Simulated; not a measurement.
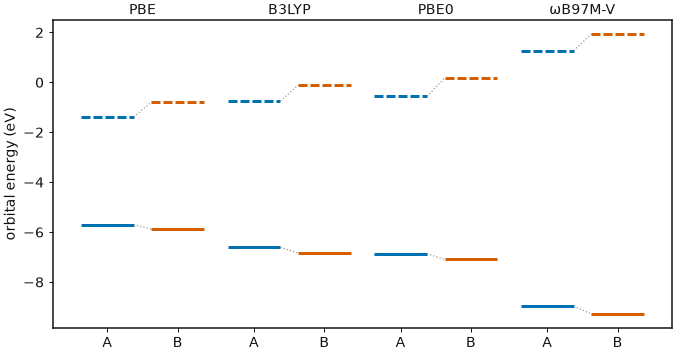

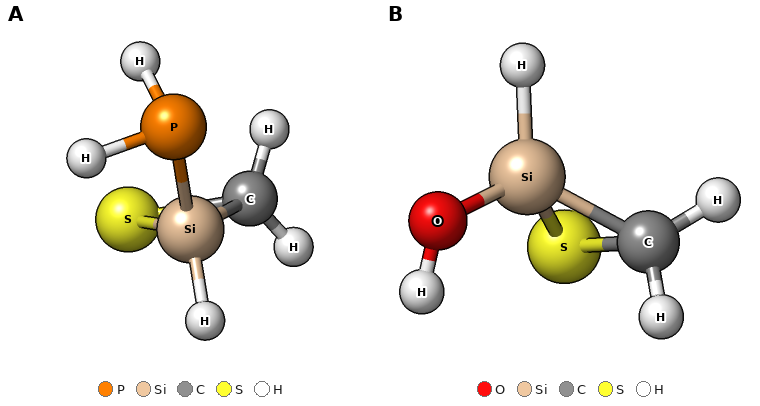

One change: A, CH₅PSSi (SMILES P[Si@@H]1CS1), becomes B, CH₄OSSi (SMILES O[Si@H]1CS1). PH₂ on Si is replaced by OH. HOMO (solid) and LUMO (dashed) computed in def2-TZVPP at PBE0-D4/def2-TZVP geometries, both minima by their frequencies, gas phase. Empty levels above zero depend strongly on the basis.

What does the change do to HOMO and LUMO?

PBE: the HOMO falls by 0.18 eV, the LUMO rises by 0.59 eV, and the separation goes from 4.31 to 5.09 eV. B3LYP: the HOMO falls by 0.23 eV, the LUMO rises by 0.63 eV, and the separation goes from 5.86 to 6.72 eV. PBE0: the HOMO falls by 0.23 eV, the LUMO rises by 0.73 eV, and the separation goes from 6.31 to 7.26 eV. ωB97M-V: the HOMO falls by 0.30 eV, the LUMO rises by 0.65 eV, and the separation goes from 10.25 to 11.20 eV.

Do the functionals agree on the effect?

They agree on the direction for both levels; the HOMO shift lies between −0.30 and −0.18 eV and the LUMO shift between 0.59 and 0.73 eV, while the separations themselves differ by up to 6.1 eV between functionals.
